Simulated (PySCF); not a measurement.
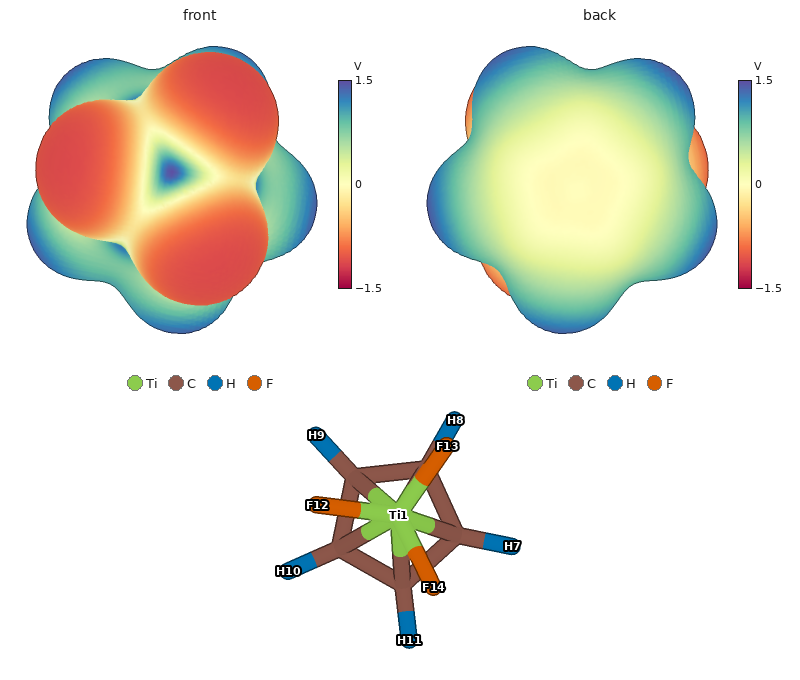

C5H5F3Ti (SMILES [F][Ti+]1234([F])([F])<-[cH]5[cH]->1[cH]->2[cH-]->3[cH]->45). The electrostatic potential painted on the density surface at 0.002 e/bohr³, seen from the front and from behind; the colour scale runs from red (negative) to blue (positive). The bare structure is drawn below in the same view.

Geometry: PBE0-D3(BJ)/def2-SVP.

All numbers below come from wB97X-D/def2-SVPD, SCF density, gas phase (PySCF 2.14.0).

```xyz
14

Ti   -0.0299    0.0994   -1.2770
C    -1.1885   -0.0628    0.7734
C    -0.3562    1.0793    0.8556
C     0.9876    0.6456    0.7915
C     0.9868   -0.7688    0.6837
C    -0.3558   -1.2056    0.6761
H    -2.2778   -0.0611    0.7450
H    -0.6969    2.1130    0.8879
H     1.8705    1.2833    0.7760
H     1.8684   -1.3977    0.5654
H    -0.6959   -2.2320    0.5458
F     1.5441   -0.0171   -2.0298
F    -0.6877    1.6064   -1.8750
F    -0.9882   -1.1260   -2.0755
```

**Which sites attract a positive test charge, and which a negative one?**

A positive charge is drawn to the negative regions and a negative charge to the positive ones. The most negative region (about −1.1 V) lies over F12, F13 and F14, the most positive (about +1.4 V) over the H and Ti atoms.

**What dipole moment does the calculation give?**

Its dipole moment is 3.65 D.

The TDDFT wB97X-D/def2-SVPD run behind this (14 atoms in its input) took 91 s of wall time on one thread of Arm Neoverse V1, with a peak memory of 1.2 GiB. The host was shared with other jobs.
